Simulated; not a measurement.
## Run report: C2H3FGa, geometry relaxation

- system: C2H3FGa, multiplicity 2
- method: PBE0/def2-SVP, UKS

Figures and captions count atoms from 1; the log counts them from 0 in places.

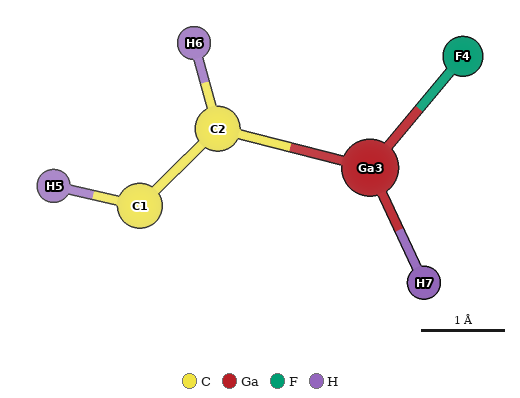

**Figure 1.** The starting structure (ball-and-stick view, seen at a tilt; atoms are numbered from 1 in the order of the input). Sticks mark near contacts.

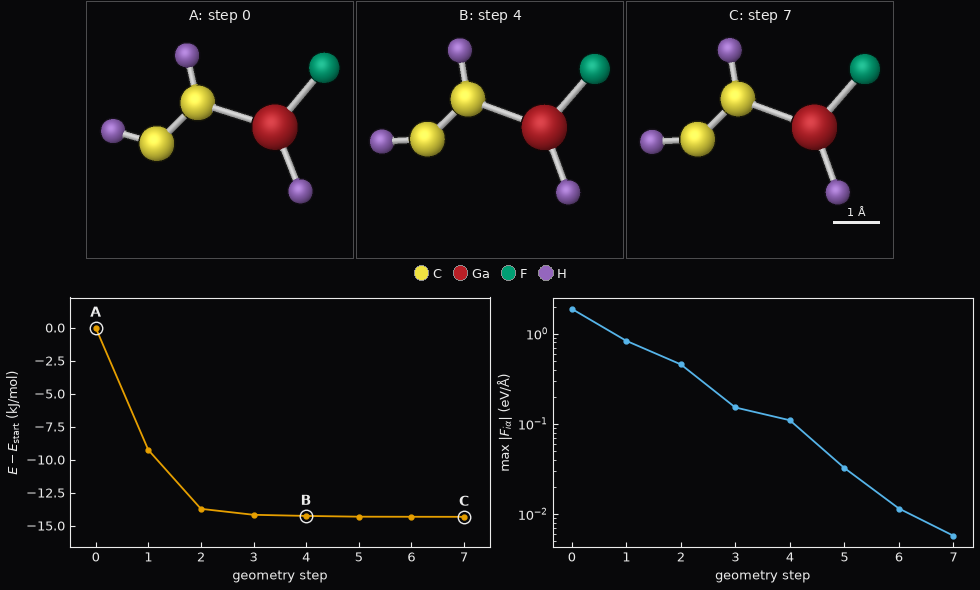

**Figure 2.** Frames of the relaxation (ball-and-stick view, seen at a tilt) above the curves, on which the letters mark them (the first geometry is step 0 here and step 1 in the log).

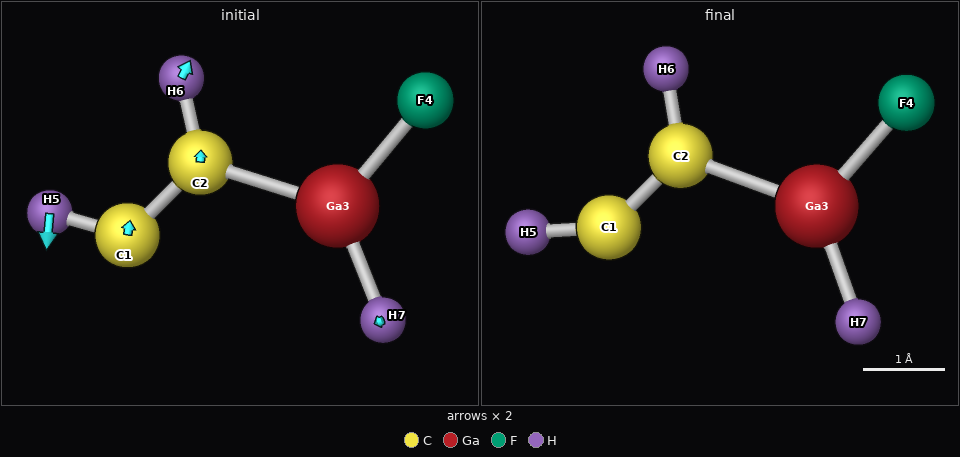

**Figure 3.** Before (left) and after (right) the relaxation, at one scale (ball-and-stick view, seen at a tilt). The teal arrows give the displacements, magnified 2 times. The largest move after the best rigid fit is that of H5, 0.24 Å. By element the largest moves are H 0.24 Å, C 0.10 Å, F 0.03 Å, Ga 0.01 Å. Among the contacts that change: C1–C2 1.332 → 1.311 Å, C2–H6 1.087 → 1.105 Å, C2–Ga3 1.936 → 1.948 Å, C1–H5 1.088 → 1.093 Å. Among the angles that change: C2–C1–H5 122.3° → 140.3°, C1–C2–H6 118.8° → 122.1°, C1–C2–Ga3 120.9° → 118.3°. After 7 geometry steps the energy has fallen by 14.3 kJ/mol. Largest force component: 1.9 eV/Å at the start, 0.0058 eV/Å at the end. (Atoms are counted from 1 in the order of the input.)

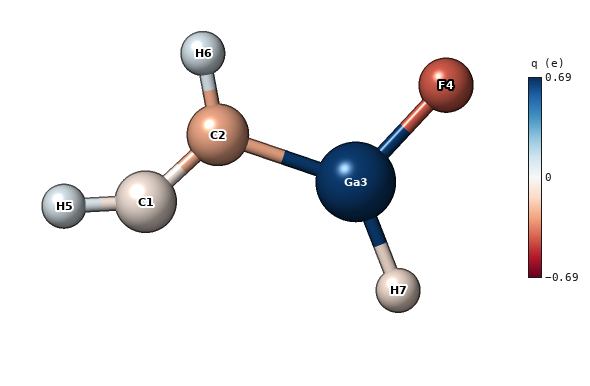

**Figure 4.** Mulliken charges, as the colour of each atom (ball-and-stick view, seen at a tilt; atoms are numbered from 1 in the order of the input). By element: C −0.26 to −0.07, Ga +0.65, F −0.42 and H −0.09 to +0.10 e.

The input that produced these results follows, with the program's output.

**Input file**
```yaml
crystal:
  periodic: [false, false, false]
  atoms:
    - {symbol: C, position_ang: [-0.837100, 1.175400, 0.060900]}
    - {symbol: C, position_ang: [0.342600, 0.569500, -0.065000]}
    - {symbol: Ga, position_ang: [0.481700, -1.360200, -0.007600]}
    - {symbol: F, position_ang: [2.110500, -2.006100, -0.199600]}
    - {symbol: H, position_ang: [-0.941100, 2.257800, 0.031600]}
    - {symbol: H, position_ang: [1.232300, 1.179600, -0.202300]}
    - {symbol: H, position_ang: [-0.626900, -2.436700, 0.182000]}
basis:
  gaussian:
    orbitals: def2-SVP
magnetization:
  spin_polarized: true
  initial_magnetization: 1
hamiltonian:
  xc: pbe0
relax: {}
```

Run as:
```bash
dft run job.yaml --threads 1 --pin off --max-ram 3480MiB --events-out events.jsonl --progress --plain --runs-dir runs
```

**What the program printed**
```
The last accepted step is kept in runs//last_step.txt (removed where the run ends without a failure and the disk answers)
Functional definition: PBE0
  name "PBE0"
  parameter a = 0.25
  parameter kappa = 0.804
  parameter beta = 0.06672455060314922
  exchange = (1 - a)*pbe_x(kappa = kappa, mu = beta*pi^2/3) + a*exact_x
  correlation = pbe_c(beta = beta)
975 factors; integrals over basis functions are off by at most 3.5e-4 eV
mean field evaluation 1: about -57187.4953 eV, gradient 3.7e1 eV
mean field evaluation 2: about -57181.4071 eV, gradient 5.7e1 eV
mean field evaluation 4: about -57193.1414 eV, gradient 2.3e0 eV
mean field evaluation 8: about -57193.1876 eV, gradient 2.3e-1 eV
mean field evaluation 16: about -57193.1892 eV, gradient 4.2e-4 eV
mean field -57193.18918418 eV, -2101.8109355826 hartree, gradient 6.9e-5 eV, S^2 0.766859; 0 other end points of the search recorded, 0 dependent functions left out
the calculation of the forces begins
reference -57193.18921291 eV, -2101.8109366384 hartree; 28, 27 occupied and 61, 62 virtual orbitals, 975 factors
relax step   1: F+E_penalty+E_count = -57193.18918418 eV  Δ(F+E_penalty+E_count) = +0.000e0 eV  max|allowed force component| = 1.888e0 eV/Å  Δτ_max = 0.0000 Å  (32 SCF iters, accepted)
these checks for a lower state are left out or cut short: starts, cluster_reference, orbital_swaps, neighbouring_geometries, increment
975 factors; integrals over basis functions are off by at most 3.5e-4 eV
mean field -57193.28513730 eV, -2101.8144617947 hartree, gradient 2.0e-5 eV, S^2 0.765241; 0 other end points of the search recorded, 0 dependent functions left out
the calculation of the forces begins
reference -57193.28516623 eV, -2101.8144628577 hartree; 28, 27 occupied and 61, 62 virtual orbitals, 975 factors
relax step   2: F+E_penalty+E_count = -57193.28513730 eV  Δ(F+E_penalty+E_count) = -9.595e-2 eV  max|allowed force component| = 8.346e-1 eV/Å  Δτ_max = 0.0737 Å  (37 SCF iters, accepted)
these checks for a lower state are left out or cut short: starts, cluster_reference, orbital_swaps, neighbouring_geometries, increment
975 factors; integrals over basis functions are off by at most 3.5e-4 eV
mean field evaluation 32: about -57193.3314 eV, gradient 2.2e-5 eV
mean field -57193.33135904 eV, -2101.8161604125 hartree, gradient 2.2e-5 eV, S^2 0.764026; 0 other end points of the search recorded, 0 dependent functions left out
the calculation of the forces begins
reference -57193.33138815 eV, -2101.8161614820 hartree; 28, 27 occupied and 61, 62 virtual orbitals, 975 factors
relax step   3: F+E_penalty+E_count = -57193.33135904 eV  Δ(F+E_penalty+E_count) = -4.622e-2 eV  max|allowed force component| = 4.573e-1 eV/Å  Δτ_max = 0.1193 Å  (37 SCF iters, accepted)
these checks for a lower state are left out or cut short: starts, cluster_reference, orbital_swaps, neighbouring_geometries, increment
975 factors; integrals over basis functions are off by at most 3.5e-4 eV
mean field -57193.33604038 eV, -2101.8163324483 hartree, gradient 2.1e-5 eV, S^2 0.763952; 0 other end points of the search recorded, 0 dependent functions left out
the calculation of the forces begins
reference -57193.33606948 eV, -2101.8163335179 hartree; 28, 27 occupied and 61, 62 virtual orbitals, 975 factors
relax step   4: F+E_penalty+E_count = -57193.33604038 eV  Δ(F+E_penalty+E_count) = -4.681e-3 eV  max|allowed force component| = 1.523e-1 eV/Å  Δτ_max = 0.0302 Å  (38 SCF iters, accepted)
these checks for a lower state are left out or cut short: starts, cluster_reference, orbital_swaps, neighbouring_geometries, increment
975 factors; integrals over basis functions are off by at most 3.5e-4 eV
mean field -57193.33692285 eV, -2101.8163648787 hartree, gradient 2.2e-5 eV, S^2 0.763888; 0 other end points of the search recorded, 0 dependent functions left out
the calculation of the forces begins
reference -57193.33695196 eV, -2101.8163659484 hartree; 28, 27 occupied and 61, 62 virtual orbitals, 975 factors
relax step   5: F+E_penalty+E_count = -57193.33692285 eV  Δ(F+E_penalty+E_count) = -8.825e-4 eV  max|allowed force component| = 1.099e-1 eV/Å  Δτ_max = 0.0277 Å  (38 SCF iters, accepted)
these checks for a lower state are left out or cut short: starts, cluster_reference, orbital_swaps, neighbouring_geometries, increment
975 factors; integrals over basis functions are off by at most 3.5e-4 eV
mean field -57193.33752482 eV, -2101.8163870006 hartree, gradient 2.4e-5 eV, S^2 0.763854; 0 other end points of the search recorded, 0 dependent functions left out
the calculation of the forces begins
reference -57193.33755393 eV, -2101.8163880704 hartree; 28, 27 occupied and 61, 62 virtual orbitals, 975 factors
relax step   6: F+E_penalty+E_count = -57193.33752482 eV  Δ(F+E_penalty+E_count) = -6.020e-4 eV  max|allowed force component| = 3.249e-2 eV/Å  Δτ_max = 0.0113 Å  (40 SCF iters, accepted)
these checks for a lower state are left out or cut short: starts, cluster_reference, orbital_swaps, neighbouring_geometries, increment
975 factors; integrals over basis functions are off by at most 3.5e-4 eV
mean field -57193.33759127 eV, -2101.8163894426 hartree, gradient 2.6e-5 eV, S^2 0.763833; 0 other end points of the search recorded, 0 dependent functions left out
the calculation of the forces begins
reference -57193.33762038 eV, -2101.8163905125 hartree; 28, 27 occupied and 61, 62 virtual orbitals, 975 factors
relax step   7: F+E_penalty+E_count = -57193.33759127 eV  Δ(F+E_penalty+E_count) = -6.645e-5 eV  max|allowed force component| = 1.155e-2 eV/Å  Δτ_max = 0.0039 Å  (30 SCF iters, accepted)
these checks for a lower state are left out or cut short: starts, cluster_reference, orbital_swaps, neighbouring_geometries, increment
975 factors; integrals over basis functions are off by at most 3.5e-4 eV
mean field evaluation 64: about -57193.3376 eV, gradient 4.0e-4 eV
mean field -57193.33763627 eV, -2101.8163910965 hartree, gradient 1.9e-5 eV, S^2 0.763811; 0 other end points of the search recorded, 0 dependent functions left out
the calculation of the forces begins
reference -57193.33766540 eV, -2101.8163921667 hartree; 28, 27 occupied and 61, 62 virtual orbitals, 975 factors
relax step   8: F+E_penalty+E_count = -57193.33763627 eV  Δ(F+E_penalty+E_count) = -4.500e-5 eV  max|allowed force component| = 5.761e-3 eV/Å  Δτ_max = 0.0070 Å  (31 SCF iters, accepted)
975 factors; integrals over basis functions are off by at most 3.5e-4 eV
mean field -57193.33763627 eV, -2101.8163910965 hartree, gradient 1.9e-5 eV, S^2 0.763811; 1 other end points of the search recorded, 0 dependent functions left out
the calculation of the forces begins
reference -57193.33766540 eV, -2101.8163921667 hartree; 28, 27 occupied and 61, 62 virtual orbitals, 975 factors
Total energy: -57193.33766540 eV, -2101.8163921667 hartree
Atom 0 at    -0.738937     1.191361     0.050065 Å, force    -0.003318     0.005761    -0.001677 eV/Å
Atom 1 at     0.422076     0.596095    -0.077656 Å, force     0.000326    -0.004454    -0.000323 eV/Å
Atom 2 at     0.474987    -1.349936    -0.007922 Å, force     0.005278    -0.001341     0.001807 eV/Å
Atom 3 at     2.088398    -2.032480    -0.191314 Å, force    -0.002720     0.000937    -0.000269 eV/Å
Atom 4 at    -1.171525     2.194920     0.065998 Å, force     0.001651    -0.003890     0.001258 eV/Å
Atom 5 at     1.359987     1.161973    -0.222429 Å, force    -0.000007     0.001682    -0.000141 eV/Å
Atom 6 at    -0.672988    -2.382633     0.183260 Å, force    -0.001211     0.001305    -0.000655 eV/Å
Dipole moment:    -0.337119     0.392201     0.028030 e Å
```

**Trajectory as extended XYZ (Å, eV, eV/Å), 8 frames, from step=1 to step=8**
```
7
Properties=species:S:1:pos:R:3:forces:R:3 step=1 energy=-57193.18918
C    -0.8371    1.1754    0.0609    1.8877  -0.1158  -0.2335
C     0.3426    0.5695   -0.0650   -1.4200  -0.3737   0.1949
Ga    0.4817   -1.3602   -0.0076    0.0042  -0.2220   0.0068
F     2.1105   -2.0061   -0.1996   -0.0364   0.0600   0.0034
H    -0.9411    2.2578    0.0316   -0.8770   0.3601   0.0966
H     1.2323    1.1796   -0.2023    0.4392   0.2919  -0.0679
H    -0.6269   -2.4367    0.1820    0.0023  -0.0006  -0.0003
7
Properties=species:S:1:pos:R:3:forces:R:3 step=2 energy=-57193.28514
C    -0.8000    1.1887    0.0570    0.8346   0.3664  -0.1239
C     0.3599    0.5684   -0.0675   -0.5829  -0.1125   0.0781
Ga    0.4749   -1.3691   -0.0072   -0.0067  -0.0814   0.0084
F     2.1068   -2.0046   -0.1974   -0.0174   0.0247   0.0005
H    -1.0132    2.2699    0.0408   -0.4156  -0.2417   0.0648
H     1.2683    1.1705   -0.2082    0.1819   0.0329  -0.0251
H    -0.6347   -2.4445    0.1825    0.0062   0.0115  -0.0029
7
Properties=species:S:1:pos:R:3:forces:R:3 step=3 energy=-57193.33136
C    -0.7515    1.2054    0.0469   -0.1635   0.4308   0.0229
C     0.3949    0.5793   -0.0733    0.0881   0.1028  -0.0130
Ga    0.4705   -1.3642   -0.0034   -0.0251   0.0040  -0.0187
F     2.0954   -2.0133   -0.1971    0.0188  -0.0046   0.0037
H    -1.1288    2.2463    0.0585    0.1195  -0.4573  -0.0102
H     1.3328    1.1511   -0.2150   -0.0272  -0.0813   0.0076
H    -0.6513   -2.4254    0.1834   -0.0106   0.0057   0.0077
7
Properties=species:S:1:pos:R:3:forces:R:3 step=4 energy=-57193.33604
C    -0.7432    1.2042    0.0565   -0.0777   0.1190  -0.0252
C     0.4060    0.5862   -0.0738    0.0429   0.0722  -0.0282
Ga    0.4689   -1.3586   -0.0138   -0.0044   0.0003   0.0569
F     2.0937   -2.0151   -0.1866    0.0050  -0.0089  -0.0151
H    -1.1490    2.2240    0.0609    0.0548  -0.1523   0.0217
H     1.3463    1.1494   -0.2252   -0.0160  -0.0374   0.0068
H    -0.6607   -2.4107    0.1821   -0.0047   0.0071  -0.0170
7
Properties=species:S:1:pos:R:3:forces:R:3 step=5 energy=-57193.33692
C    -0.7407    1.1990    0.0424    0.0420  -0.1099   0.0161
C     0.4163    0.5939   -0.0773    0.0039   0.0241   0.0333
Ga    0.4729   -1.3512    0.0013   -0.0013  -0.0194  -0.0616
F     2.0880   -2.0249   -0.2036   -0.0095   0.0049   0.0182
H    -1.1663    2.2024    0.0621   -0.0314   0.0861  -0.0148
H     1.3597    1.1537   -0.2114   -0.0058   0.0051  -0.0094
H    -0.6677   -2.3936    0.1866    0.0021   0.0091   0.0182
7
Properties=species:S:1:pos:R:3:forces:R:3 step=6 energy=-57193.33753
C    -0.7402    1.1972    0.0486    0.0005  -0.0325   0.0058
C     0.4169    0.5940   -0.0768    0.0154   0.0127  -0.0049
Ga    0.4726   -1.3516   -0.0072    0.0056  -0.0118  -0.0009
F     2.0891   -2.0268   -0.1926   -0.0063   0.0038   0.0009
H    -1.1659    2.2028    0.0651   -0.0070   0.0219  -0.0025
H     1.3577    1.1560   -0.2208   -0.0052  -0.0008   0.0015
H    -0.6682   -2.3924    0.1837   -0.0031   0.0066   0.0000
7
Properties=species:S:1:pos:R:3:forces:R:3 step=7 energy=-57193.33759
C    -0.7396    1.1950    0.0497   -0.0061  -0.0105   0.0006
C     0.4189    0.5948   -0.0770    0.0115   0.0042  -0.0037
Ga    0.4733   -1.3510   -0.0078    0.0066  -0.0069   0.0030
F     2.0889   -2.0286   -0.1918   -0.0048   0.0021  -0.0003
H    -1.1680    2.2000    0.0653   -0.0012   0.0064   0.0007
H     1.3586    1.1581   -0.2218   -0.0034   0.0000   0.0008
H    -0.6700   -2.3889    0.1834   -0.0026   0.0046  -0.0011
7
Properties=species:S:1:pos:R:3:forces:R:3 step=8 energy=-57193.33764
C    -0.7389    1.1914    0.0501   -0.0033   0.0058  -0.0017
C     0.4221    0.5961   -0.0777    0.0003  -0.0045  -0.0003
Ga    0.4750   -1.3499   -0.0079    0.0053  -0.0013   0.0018
F     2.0884   -2.0325   -0.1913   -0.0027   0.0009  -0.0003
H    -1.1715    2.1949    0.0660    0.0017  -0.0039   0.0013
H     1.3600    1.1620   -0.2224    0.0000   0.0017  -0.0001
H    -0.6730   -2.3826    0.1833   -0.0012   0.0013  -0.0007
```

**Key numbers**

- outcome: converged
- total energy: −2101.816392 hartree
- basis functions: 89
- largest force: 0.007 eV/Å
- ⟨S²⟩: 0.764
- SCF solution under orbital rotations: stable
- dipole moment: 2.49 D
- hardware: 1 thread of Arm Neoverse V1, 24 GiB of memory available, shared host
- wall time: 59 s
- peak memory: 0.25 GiB
